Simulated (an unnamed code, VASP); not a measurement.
# Cross-check of BN between VASP and the unnamed code, part 2 of 2

Wanted: the spread between two codes on one cell, functional and k mesh.

VASP 6.6.1 and the unnamed code.

So far: The structure; the unnamed code: band structure, PBE; VASP: band structure, PBE.

### 4. Comparison

Known differences besides the PAW data sets themselves: the cutoff is 420 eV in the unnamed code and 450 eV in VASP; VASP leaves aspherical gradient terms in its spheres out (LASPH is not set), the unnamed code keeps them. Total energies have different zeros and are not compared.

The two programs side by side:

| quantity | unnamed code | VASP | difference |
| --- | --- | --- | --- |
| gap over the path points (eV) | 4.187 | 4.185 | +0.002 |

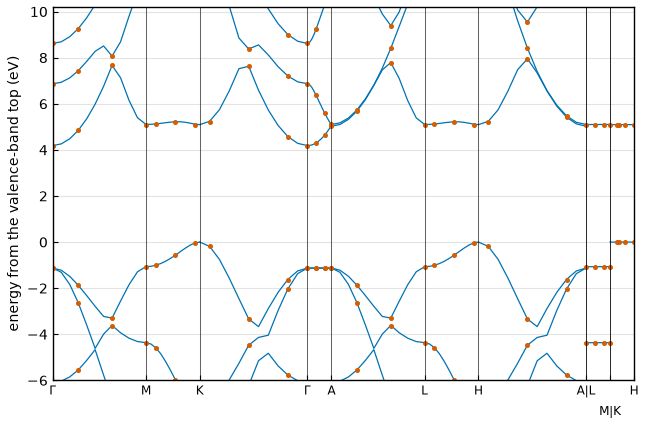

Bands from VASP (lines) and levels from the unnamed code (dots). Dots without a line are higher empty bands that the VASP plot leaves out.

Levels at points of the path, from each program's valence-band top (eV; 3 filled, then empty):

| k (reciprocal lattice) | unnamed code | VASP |
| --- | --- | --- |
| 0.000 0.000 0.000 | -6.10 -1.14 -1.14 4.19 6.87 8.62 | -6.10 -1.13 -1.13 4.18 6.87 8.62 |
| 0.136 0.000 0.000 | -5.55 -2.63 -1.88 4.84 7.43 9.26 | -5.55 -2.63 -1.87 4.84 7.43 9.26 |
| 0.318 0.000 0.000 | -6.85 -3.62 -3.30 7.67 8.06 11.09 | -6.86 -3.62 -3.30 7.66 8.07 11.10 |
| 0.500 0.000 0.000 | -9.51 -4.38 -1.07 5.10 11.24 12.87 | -9.52 -4.37 -1.07 5.10 11.24 12.87 |
| 0.470 0.061 0.000 | -9.47 -4.59 -1.01 5.12 11.52 12.96 | -9.48 -4.59 -1.01 5.13 11.52 12.96 |
| 0.409 0.182 0.000 | -9.19 -5.97 -0.57 5.21 12.99 13.67 | -9.19 -5.97 -0.57 5.22 12.99 13.67 |
| 0.348 0.303 0.000 | -8.85 -7.26 -0.04 5.10 12.94 14.34 | -8.85 -7.27 -0.04 5.12 12.94 14.35 |
| 0.303 0.303 0.000 | -8.81 -7.11 -0.19 5.22 13.05 13.45 | -8.80 -7.12 -0.19 5.24 13.04 13.45 |
| 0.182 0.182 0.000 | -6.22 -4.48 -3.34 7.63 8.37 11.09 | -6.22 -4.47 -3.34 7.63 8.38 11.11 |
| 0.061 0.061 0.000 | -5.77 -2.04 -1.63 4.58 7.21 9.01 | -5.77 -2.03 -1.62 4.58 7.21 9.01 |

Among the levels compared (up to four filled and three empty ones at each point), filled levels agree within 11 meV and empty ones within 17 meV.

### 5. The unnamed code: single point, PBE

A single point gives forces, pressure and levels at one fixed geometry, so differences don't come from the geometry; what else differs is listed under the comparison. The cell compared in this pair holds 73.54 Å³, against 39.22 Å³ for the pair before.

Input file input.yaml:

```yaml
crystal:
  lattice:
    - [2.3793424431, 0.0, 0.0]
    - [-1.1896712215, 2.060571, 0.0]
    - [0.0, 0.0, 15.0]
  atoms:
    - { symbol: B, position: [0.3333333333, 0.6666666667, 0.4999785961] }
    - { symbol: "N", position: [0.6666666667, 0.3333333333, 0.5000214039] }
hamiltonian:
  xc: pbe
  pseudopotentials: { kind: paw }
kpoints:
  mp_grid: { grid: [9, 9, 1] }
scf:
  occupations: { method: gaussian, width: 0.01 }
  n_extra_bands: 4
output:
  forces: true
  eigenvalues: true
```

Run with:

```console
dft run input.yaml --threads 2 --pin off --max-ram 4608MiB --backend cpu --events-out ev --progress --plain --runs-dir out
```

Numbers of over 12 decimals in the logs are rounded to 6 here.

What it wrote:

```text
[...]
Crystal: 2 atoms, lattice volume = 73.542 Å³
Basis set: ecut = 420 eV, 1383 PW (Γ), exchange–correlation on 32×32×216 points (8 copies of the dense FFT grid, shifted against one another)
Bands: 8, of which v1, the nominal top of the filled ones, is band 4 counted from 1 (3 counted from 0)
Symmetry: 6 space group operations
[...]
k-points: 12 of 81 (time reversal used)
[...]
SCF converged after 6 iterations
Free energy (F): -542.040152 eV
[...]
Internal energy: -542.040152 eV  (E = F + TS)
E sigma→0 (E₀):  -542.040152 eV
Fermi energy:    -0.833148 eV
[...]
--- Forces (eV/Å), atoms counted from 1 ---
  atom   1  B      0.00000000    -0.00000000     0.00803824
  atom   2  N     -0.00000000     0.00000000    -0.00818155
  max |Σ_I F_I| component: 1.43e-4 eV/Å
--- Band table (eV; the first three rows and the last of 12) ---
[...]
```

Wall time 1 s (2 threads of Arm Neoverse N1, shared host); peak memory 0.27 GiB.

### 6. VASP: single point, PBE

The same cell, functional, mesh and smearing now go to VASP, with its own data sets and cutoff.

Input file INCAR:

```
SYSTEM = BN
PREC = Accurate
ENCUT = 450
EDIFF = 1E-08
NELM = 100
ISMEAR = 0
SIGMA = 0.01
LREAL = .FALSE.
ALGO = Normal
GGA = PE
NBANDS = 10
LORBIT = 11
LWAVE = .TRUE.
LCHARG = .FALSE.
KPAR = 8
```

Input file POSCAR:

```
BN
1.0
    2.3793424431      0.0000000000      0.0000000000
   -1.1896712215      2.0605710000      0.0000000000
    0.0000000000      0.0000000000     15.0000000000
B N
1 1
Direct
    0.3333333333      0.6666666667      0.4999785961
    0.6666666667      0.3333333333      0.5000214039
```

Input file KPOINTS:

```
Automatic mesh
0
Gamma
9 9 1
0 0 0
```

The projector-augmented-wave data sets are B_GW and N_GW (PBE family, release 64).

Run with:

```console
mpirun -np 8 vasp_std
```

What it wrote:

```text
[banner, memory and clock lines left out]
running    8 mpi-ranks, on    1 nodes
[...]
[... a notice as in an earlier step ...]

 LDA part: xc-table for (Slater+PW92), standard interpolation
 POSCAR, INCAR and KPOINTS ok, starting setup
[...]
entering main loop
       N       E                     dE             d eps       ncg     rms          rms(c)
DAV:   1     0.558053394519E+02    0.55805E+02   -0.33530E+03   248   0.532E+02
DAV:   2    -0.152160439597E+02   -0.71021E+02   -0.63000E+02   330   0.181E+02
DAV:   3    -0.197334900509E+02   -0.45174E+01   -0.45109E+01   326   0.533E+01
DAV:   4    -0.197877398716E+02   -0.54250E-01   -0.54233E-01   416   0.632E+00
[...]
DAV:  20    -0.172190983724E+02   -0.28330E-06   -0.44791E-09   264   0.477E-04    0.140E-05
DAV:  21    -0.172190983903E+02   -0.17853E-07   -0.83748E-11   334   0.725E-05    0.567E-06
DAV:  22    -0.172190983936E+02   -0.33247E-08   -0.12602E-11   278   0.307E-05
   1 F= -.17219098E+02 E0= -.17219098E+02  d E =-.464227E-35
 writing wavefunctions
```

Parts of OUTCAR (step 6):

```text
  Total        7.0141117      7.0141117     -0.3110816      0.0000000      0.0000000     -0.0000000
  in kB      152.8084826    152.8084826     -6.7771810      0.0000000      0.0000000     -0.0000000
  external PRESSURE =      99.6132614 kB  Pullay stress =       0.0000000 kB

 POSITION                                       TOTAL-FORCE (eV/Angst)
 -----------------------------------------------------------------------------------
     -0.00000      1.37371      7.49968         0.000000     -0.000000      0.008209
      1.18967      0.68686      7.50032        -0.000000      0.000000     -0.008209
 -----------------------------------------------------------------------------------
    total drift:                               -0.000002      0.000001      0.000003

  FREE ENERGIE OF THE ION-ELECTRON SYSTEM (eV)
  ---------------------------------------------------
  free  energy   TOTEN  =       -17.2190983936 eV

  energy  without entropy=      -17.2190983936  energy(sigma->0) =      -17.21909839

[... 1 part as in an earlier step ...]

[... 2 further parts left out ...]
[key lines of the parts left out:]
E-fermi :  -3.5804
```

### 7. Differences

Compared:

| quantity | unnamed code | VASP | difference |
| --- | --- | --- | --- |
| gap on the k mesh (eV) | 4.469 | 4.468 | 0.000 |

### 8. Results

| Property | Result |
| --- | --- |
| difference in gap over the path points (band structure, PBE) | 0.0018 eV |
| difference in gap on the k mesh (single point, PBE) | 4.5e-4 eV |

What this shows: The difference in gap over the path points is 0.0018 eV (band structure, PBE), within the 0.08 eV picked in this series as the mark of a large difference. Differences of this kind measure data sets and numerical settings, not the functional's error against experiment.

[Lines on the potential files, build, host, timing and source positions are cut from VASP's logs without a mark.]

[Logs are printed without paths, hosts, clocks, repeated set-up lines and the standing remarks that a program may print on its own settings, such as how far it seeks lower states.]

[Hosts, paths, dates, database ids (printed as entryN), source tags and the programs' standing remarks are cut or masked in the printed files.]
